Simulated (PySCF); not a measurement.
Run report: C$_{2}$H$_{6}$OSeSi, NMR shielding calculation

System: C$_{2}$H$_{6}$OSeSi.
Method: GIAO OLYP/pcSseg-1 NMR shielding, non-relativistic, gas phase (PySCF 2.14.0).

The geometry comes from this level: GFN2-xTB. It belongs to a series of runs on one base structure; here: OLYP/pcSseg-1; guess atom; damp 0.2. Figures and captions count atoms from 1; the log counts them from 0 in places.

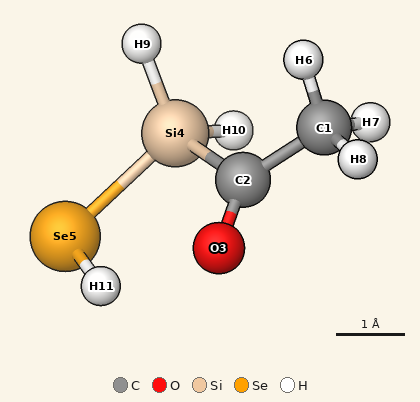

Figure 1. The structure (ball-and-stick view, seen at a tilt; atoms are numbered from 1 in the order of the input). Bond lengths as drawn: C–C 1.50 Å, C–H 1.09 Å, C–O 1.21 Å, C–Si 1.94 Å, H–Se 1.44 Å, H–Si 1.46 Å and Se–Si 2.25 Å.

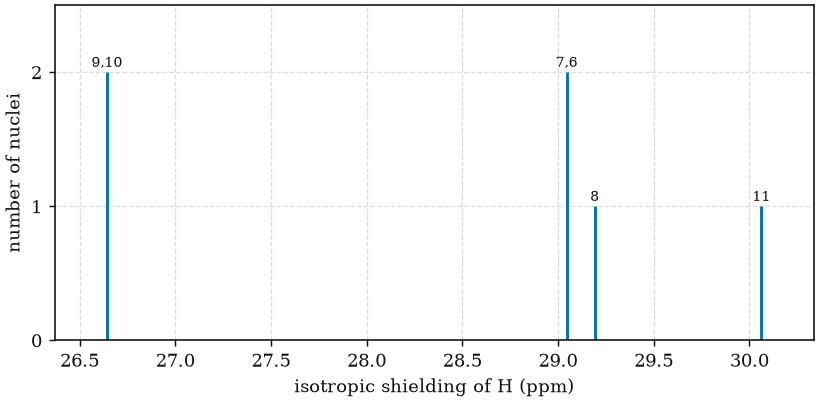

Figure 2. Isotropic shieldings of the hydrogen nuclei in this fixed geometry, labelled by atom number; shielding grows to the right, so chemical shift grows to the left. The least shielded is H9 (26.6 ppm), the most shielded H11 (30.1 ppm).

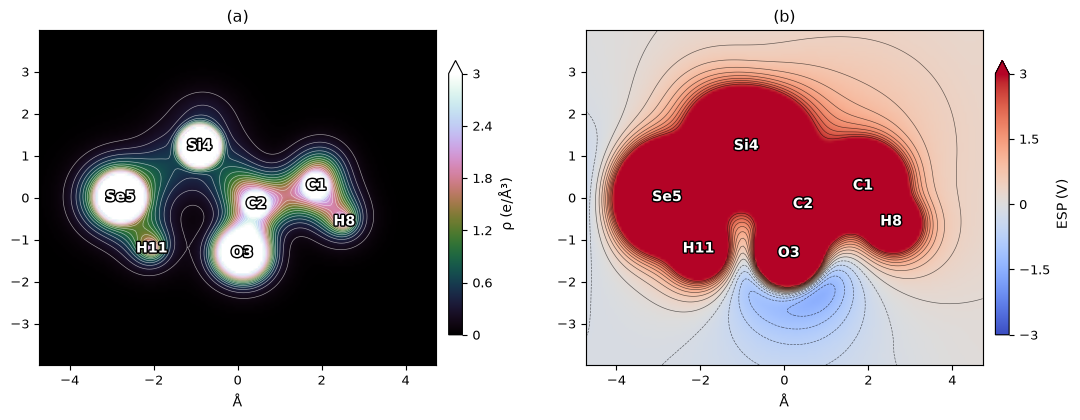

Figure 3. (a) total electron density; (b) electrostatic potential on the plane of atoms C2, C1 and H8. The plane passes through C, O, Si, Se and H nuclei. C–C (1.50 Å): ρ is about 1.7 e/Å³ halfway. C–Si (1.94 Å): ρ is about 0.89 e/Å³ halfway. Si–Se (2.25 Å): ρ at the midpoint is about 0.74 e/Å³.

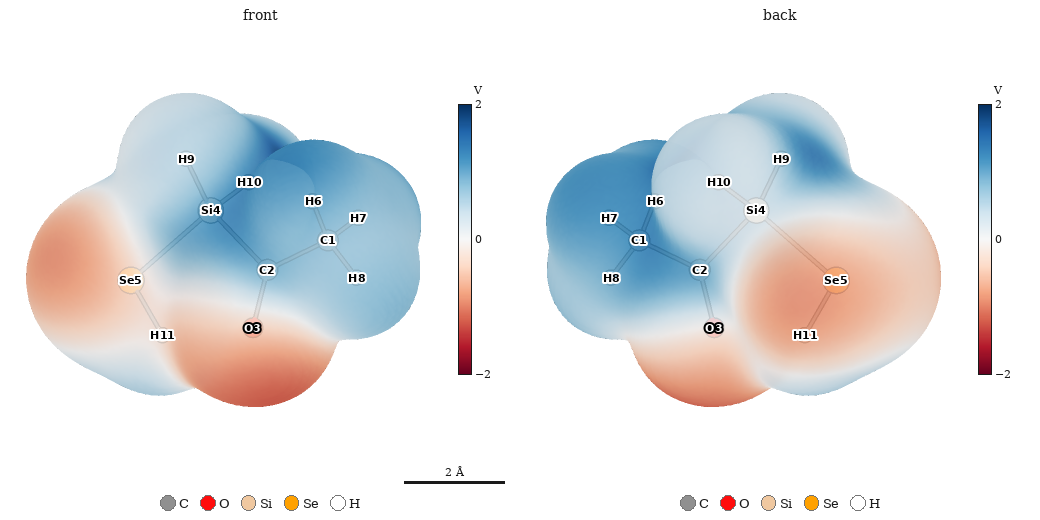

Figure 4. The molecular electrostatic potential painted on the density surface at 0.002 e/bohr³, seen at a tilt and from behind; red is negative and blue positive. Its dipole moment is 3.00 D.

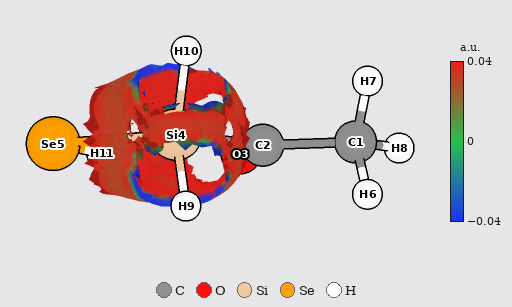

Figure 5. Non-covalent interaction (NCI) plot: the surface where the reduced density gradient is 0.6, for densities under 0.05 a.u., coloured by sign(λ₂)ρ; seen from the side. Broad surface: van der Waals contact with attractive (blue) spots.

The input that produced these results follows, with the program's output.

## Input file
```
{"job": {"kind": "nmr", "xc": "OLYP", "basis": "pcSseg-1", "pop": false, "scf": {"guess": "atom", "damp": 0.2}}, "charge": 0, "multiplicity": 1}
C     -1.604224     0.161837    -0.584525
C     -0.138320    -0.129974    -0.529728
O      0.449366    -0.722405    -1.404513
Si     0.824096     0.493970     1.029744
Se     2.906730    -0.212422     0.563742
H     -1.748650     1.239273    -0.538114
H     -2.086428    -0.273308     0.288208
H     -2.052880    -0.233814    -1.493304
H      0.722491     1.949433     1.106413
H      0.260428    -0.135289     2.221736
H      2.472816    -0.779838    -0.685621
```

The first line tells a small driver script what to run in PySCF; the rest is the geometry in Å.

Run as:
```bash
OMP_NUM_THREADS=1 python <driver script> task.json out
```

## What the program printed
```
final grid: 90856 points
cycle   1  E = -2846.1794970223  dE =  1.005e+00  |g| = 1.073e+00  |ddm| = 3.317e+00
cycle   2  E = -2844.7519894383  dE =  1.428e+00  |g| = 2.450e+00  |ddm| = 5.425e+00
cycle   3  E = -2846.3135520235  dE = -1.562e+00  |g| = 7.693e-01  |ddm| = 5.167e+00
cycle   4  E = -2846.4435016863  dE = -1.299e-01  |g| = 1.974e-01  |ddm| = 7.376e-01
cycle   5  E = -2846.4492904544  dE = -5.789e-03  |g| = 1.174e-01  |ddm| = 3.735e-01
cycle   6  E = -2846.4531505405  dE = -3.860e-03  |g| = 3.188e-02  |ddm| = 1.602e-01
cycle   7  E = -2846.4533456566  dE = -1.951e-04  |g| = 6.471e-03  |ddm| = 2.670e-02
cycle   8  E = -2846.4533545962  dE = -8.940e-06  |g| = 2.626e-03  |ddm| = 1.049e-02
cycle   9  E = -2846.4533561933  dE = -1.597e-06  |g| = 4.158e-04  |ddm| = 2.910e-03
cycle  10  E = -2846.4533562095  dE = -1.619e-08  |g| = 3.212e-04  |ddm| = 1.047e-03
cycle  11  E = -2846.4533562457  dE = -3.623e-08  |g| = 4.799e-05  |ddm| = 5.338e-04
cycle  12  E = -2846.4533562461  dE = -3.779e-10  |g| = 1.302e-05  |ddm| = 5.906e-05
converged SCF energy = -2846.4533562461

GIAO shielding tensors (ppm)
atom      isotropic    diamagn.    paramagn.     s11        s22        s33       span
  0 C      145.333     251.692    -106.359    112.541    134.415    189.043     76.502
  1 C      -38.442     253.347    -291.789   -130.107    -96.544    111.325    241.432
  2 O     -423.249     400.100    -823.349  -1172.987   -444.071    347.310   1520.297
  3 Si     394.497     881.168    -486.671    347.516    352.630    483.344    135.828
  4 Se    2342.154    3003.171    -661.017   2157.539   2159.465   2709.459    551.920
  5 H       29.061      30.017      -0.956     26.322     29.176     31.685      5.363
  6 H       29.029      30.286      -1.257     26.269     29.207     31.611      5.342
  7 H       29.191      29.345      -0.154     26.181     27.241     34.152      7.971
  8 H       26.638      29.260      -2.622     22.017     25.146     32.752     10.735
  9 H       26.647      29.366      -2.719     22.039     25.154     32.749     10.710
 10 H       30.063      31.597      -1.535     18.975     23.542     47.670     28.695
```

## Key numbers

```json
{"quantity": "outcome", "value": "converged"}
{"quantity": "total energy", "value": "−2846.453356 hartree"}
{"quantity": "HOMO", "value": "−5.53 eV"}
{"quantity": "LUMO", "value": "−2.29 eV"}
{"quantity": "dipole moment", "value": "3.00 D"}
{"quantity": "isotropic shielding, C", "value": "−38.4 to 145.3 ppm"}
{"quantity": "isotropic shielding, O", "value": "−423.2 ppm"}
{"quantity": "isotropic shielding, Si", "value": "394.5 ppm"}
{"quantity": "isotropic shielding, Se", "value": "2342.2 ppm"}
{"quantity": "isotropic shielding, H", "value": "26.6 to 30.1 ppm"}
{"quantity": "hardware", "value": "1 CPU thread, shared host"}
{"quantity": "wall time", "value": "66 s"}
{"quantity": "peak memory", "value": "0.63 GiB"}
```

## Remarks

Settings chosen away from the usual ones: OLYP/pcSseg-1; guess atom; damp 0.2. Spin–orbit coupling is left out, which matters for the heavy atoms.
